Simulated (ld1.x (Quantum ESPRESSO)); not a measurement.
# Pseudopotential generation for Sm: ultrasoft, PBE

Task: generate the file, and judge it by its errors in other configurations, its logarithmic derivatives, its ghosts and its cutoff.

The numbers are computed with ld1.x (Quantum ESPRESSO) 7.5 (PBE, scalar-relativistic, spin-unpolarised reference atom).

## 1. Starting point

The settings as typed:

```json
{"element": "samarium (Sm, Z = 62)", "type": "ultrasoft", "frozen core": "[Xe]", "valence charge": "8", "reference configuration": "4f5 5d0 6s0 6p0 (charge +3)", "partial waves": "6s (bound, empty): rcut 2.24, rcutus 2.52 bohr; 6s channel at -1.15 Ry: rcut 2.24, rcutus 2.52 bohr; 6p (bound, empty): rcut 3.32, rcutus 3.82 bohr; 6p channel at 0.3 Ry: rcut 3.32, rcutus 3.82 bohr; 5d (bound, empty): rcut 2.12, rcutus 2.52 bohr; 5d channel at 1.6 Ry: rcut 2.12, rcutus 2.52 bohr; 4f (bound): rcut 0.76, rcutus 0.92 bohr; 4f channel at -2 Ry: rcut 0.76, rcutus 0.92 bohr", "local potential": "all-electron potential smoothed inside 1.52 bohr (lloc = -1)", "core correction": "not asked for", "augmentation charge": "built from norm-conserving waves at rcut, not smoothed further"}
```

The nodes and maxima of the atom's own shells, from an earlier all-electron run, set the scale for the radii.

All-electron outer shells of the reference configuration (PBE, scalar-relativistic, ld1.x):

```
shell  level (eV)  outermost node (bohr)  outermost maximum (bohr)
   5s      -71.08                   0.68                      1.25
   5p      -50.00                   0.73                      1.40
   4f      -32.42                      –                      0.61
   5d      -24.45                   0.82                      1.84
   6s      -21.94                   1.62                      2.96
   6p      -16.83                   1.88                      3.48
```

## 2. Generation

The input, Sm.in:

```
 &input
   title='Sm', zed=62., rel=1, dft='PBE', iswitch=3,
   config='[Xe] 4f5 5d0 6s0 6p0',
   nld=4, rlderiv=4.15, eminld=-4.0, emaxld=5.0, deld=0.02
 /
 &inputp
   pseudotype=3, tm=.true., lloc=-1, rcloc=1.52,
   nlcc=.false.,
   file_pseudopw='Sm.UPF', file_wfcaegen='ae.wfc', file_wfcncgen='nc.wfc', file_beta='beta', file_chi='chi', file_wfcusgen='us.wfc'
 /
8
6S  1  0   0.00   0.00  2.24  2.52  0.0
6S  1  0   0.00  -1.15  2.24  2.52  0.0
6P  2  1   0.00   0.00  3.32  3.82  0.0
6P  2  1   0.00   0.30  3.32  3.82  0.0
5D  3  2   0.00   0.00  2.12  2.52  0.0
5D  3  2   0.00   1.60  2.12  2.52  0.0
4F  4  3   5.00   0.00  0.76  0.92  0.0
4F  4  3   0.00  -2.00  0.76  0.92  0.0
 &test
   configts(1)='4f5 5d0 6s0 6p0'
 /
```

Started as:

```sh
ld1.x < Sm.in > Sm.out
```

Output in Sm.out (without the banner and most projector matrices):

```text
     Program LD1 v.7.5
     --------------------------- All-electron run ----------------------------

     Sm
     scalar relativistic calculation

     atomic number is 62.00
     dft =PBE   lsd =0 sic =0 latt =0  beta=0.20 tr2=1.0E-14
     Exchange-correlation= PBE
                           (   1   4   3   4   0   0   0)
     mesh =1259 r(mesh) =  99.27220 a.u. xmin = -7.00 dx = 0.01250
     1 Ry =  13.60569312 eV, c = 137.03599908

     n l     nl                  e(Ry)          e(Ha)          e(eV)
     1 0     1S 1( 2.00)     -3433.2032     -1716.6016    -46711.1087
     2 0     2S 1( 2.00)      -562.9510      -281.4755     -7659.3389
     2 1     2P 1( 6.00)      -502.3841      -251.1920     -6835.2834
     3 0     3S 1( 2.00)      -125.1927       -62.5964     -1703.3337
     3 1     3P 1( 6.00)      -106.2628       -53.1314     -1445.7784
     4 0     4S 1( 2.00)       -26.7323       -13.3661      -363.7109
     4 1     4P 1( 6.00)       -20.5020       -10.2510      -278.9442
     3 2     3D 1(10.00)       -80.6459       -40.3230     -1097.2440
     5 0     5S 1( 2.00)        -5.2244        -2.6122       -71.0811
     5 1     5P 1( 6.00)        -3.6748        -1.8374       -49.9976
     4 2     4D 1(10.00)       -11.7604        -5.8802      -160.0081
     4 3     4F 1( 5.00)        -2.3829        -1.1914       -32.4209
     5 2     5D 1( 0.00)        -1.7969        -0.8985       -24.4486
     6 0     6S 1( 0.00)        -1.6128        -0.8064       -21.9433
     6 1     6P 1( 0.00)        -1.2367        -0.6183       -16.8257

     final scf error:  4.7E-15 reached in  28 iterations

     Etot =  -20851.428368 Ry,  -10425.714184 Ha, -283698.135556 eV

     Ekin =   22291.086773 Ry,   11145.543387 Ha,  303285.686017 eV
     Encl =  -50629.576316 Ry,  -25314.788158 Ha, -688850.478303 eV
     Eh   =    7955.630555 Ry,    3977.815278 Ha,  108241.867932 eV
     Exc  =    -468.569381 Ry,    -234.284690 Ha,   -6375.211202 eV

     normalization and overlap integrals

     s(1S/1S) =  1.000000  <r> =   0.0227  <r2> =    0.0007  r(max) =   0.0144
     s(2S/2S) =  1.000000  <r> =   0.0970  <r2> =    0.0111  r(max) =   0.0819
     s(2P/2P) =  1.000000  <r> =   0.0855  <r2> =    0.0089  r(max) =   0.0662
     s(3S/3S) =  1.000000  <r> =   0.2549  <r2> =    0.0742  r(max) =   0.2341
     s(3P/3P) =  1.000000  <r> =   0.2533  <r2> =    0.0744  r(max) =   0.2283
     s(4S/4S) =  1.000000  <r> =   0.5784  <r2> =    0.3774  r(max) =   0.5408
     s(4P/4P) =  1.000000  <r> =   0.6120  <r2> =    0.4258  r(max) =   0.5615
     s(3D/3D) =  1.000000  <r> =   0.2310  <r2> =    0.0628  r(max) =   0.1869
     s(5S/5S) =  1.000000  <r> =   1.3766  <r2> =    2.1254  r(max) =   1.2497
     s(5P/5P) =  1.000000  <r> =   1.5830  <r2> =    2.8268  r(max) =   1.3985
     s(4D/4D) =  1.000000  <r> =   0.6676  <r2> =    0.5168  r(max) =   0.5830
     s(4F/4F) =  1.000000  <r> =   0.9057  <r2> =    1.0564  r(max) =   0.6052
     s(5D/5D) =  1.000000  <r> =   2.2091  <r2> =    5.5883  r(max) =   1.8411
     s(6S/6S) =  1.000000  <r> =   3.1834  <r2> =   11.2611  r(max) =   2.9605
     s(6P/6P) =  1.000000  <r> =   3.7258  <r2> =   15.4653  r(max) =   3.4829

     ------------------------ End of All-electron run ------------------------

     --------------------- Generating US pseudopotential ---------------------

      Generating local potential from pseudized AE potential:
      Matching radius rcloc =   1.5200

      Local pseudo, rcloc= 1.526 Estimated cut-off energy=    10.16 Ry

      Wfc   6S  rcut= 2.221  Using Troullier-Martins method
      Wfc-us  6S rcutus= 2.516  Estimated cut-off energy=    18.69 Ry

      Wfc   6S  rcut= 2.221  Using Troullier-Martins method
      Wfc-us  6S rcutus= 2.516  Estimated cut-off energy=    19.15 Ry

      Wfc   6P  rcut= 3.313  Using Troullier-Martins method
      Wfc-us  6P rcutus= 3.849  Estimated cut-off energy=     5.25 Ry

      Wfc   6P  rcut= 3.313  Using Troullier-Martins method
      Wfc-us  6P rcutus= 3.849  Estimated cut-off energy=     9.39 Ry

      Wfc   5D  rcut= 2.112  Using Troullier-Martins method
      Wfc-us  5D rcutus= 2.516  Estimated cut-off energy=    18.28 Ry

      Wfc   5D  rcut= 2.112  Using Troullier-Martins method
      Wfc-us  5D rcutus= 2.516  Estimated cut-off energy=    34.24 Ry

      Wfc   4F  rcut= 0.758  Using Troullier-Martins method
      Wfc-us  4F rcutus= 0.926  Estimated cut-off energy=   181.80 Ry

      Wfc   4F  rcut= 0.758  Using Troullier-Martins method
      Wfc-us  4F rcutus= 0.926  Estimated cut-off energy=   183.36 Ry

     ------------------- End of pseudopotential generation -------------------

     [... the all-electron block is printed once more ...]


     Computing logarithmic derivative in   4.17509

       Warning: n=1, l=0 expected 0 nodes, found 1
       Setting wfc to zero for this iteration
       (This warning will only be printed once per wavefunction)

       Zero norm: self consistency problem; state:  3 (l=  0, j=0.0)
     Computing logarithmic derivative in   4.17509
     Computing the partial wave expansion
     R is outside the sphere for l=    0 j= 0.00
     R is outside the sphere for l=    0 j= 0.00
     R is outside the sphere for l=    1 j= 0.00
     R is outside the sphere for l=    1 j= 0.00
     R is outside the sphere for l=    2 j= 0.00
     R is outside the sphere for l=    2 j= 0.00
     R is outside the sphere for l=    3 j= 0.00
     R is outside the sphere for l=    3 j= 0.00

     ---------------------- Testing the pseudopotential ----------------------

     Sm
     scalar relativistic calculation

     atomic number is 62.00   valence charge is  8.00
     dft =PBE   lsd =0 sic =0 latt =0  beta=0.20 tr2=1.0E-14
     mesh =1259 r(mesh) =  99.27220 xmin = -7.00 dx = 0.01250

     n l     nl             e AE (Ry)        e PS (Ry)    De AE-PS (Ry)
     4 3     4F   1( 5.00)       -2.38289       -2.38289        0.00000
     3 2     5D   1( 0.00)       -1.79694       -1.79694        0.00000
     1 0     6S   1( 0.00)       -1.61280       -1.61280        0.00000
     2 1     6P   1( 0.00)       -1.23667       -1.23667        0.00000

     eps = 9.7E-15  iter =  3

     Etot =  -20851.428368 Ry,  -10425.714184 Ha, -283698.135556 eV
     Etotps =   -35.501074 Ry,     -17.750537 Ha,    -483.016714 eV

     Ekin =      87.908168 Ry,      43.954084 Ha,    1196.051562 eV
     Encl =    -120.125286 Ry,     -60.062643 Ha,   -1634.387778 eV
     Ehrt =      25.600711 Ry,      12.800355 Ha,     348.315412 eV
     Ecxc =      -6.961624 Ry,      -3.480812 Ha,     -94.717716 eV
     Epseu=     -21.923043 Ry,     -10.961521 Ha,    -298.278195 eV

     ---------------------- End of pseudopotential test ----------------------
```

Run time: 3.3 s. Hardware: 1 thread, shared host. This counts the later configuration tests of the new file too.

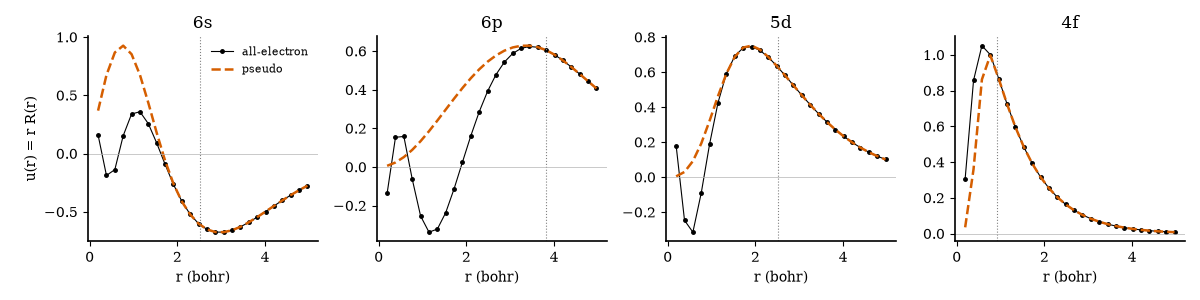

Bound waves of the atom and their pseudo partners (6s, 6p, 5d, 4f), with the matching radii dotted. The curves join 26 sampled radii, too few to resolve the innermost nodes.

(Continued in part 2 of 2.)
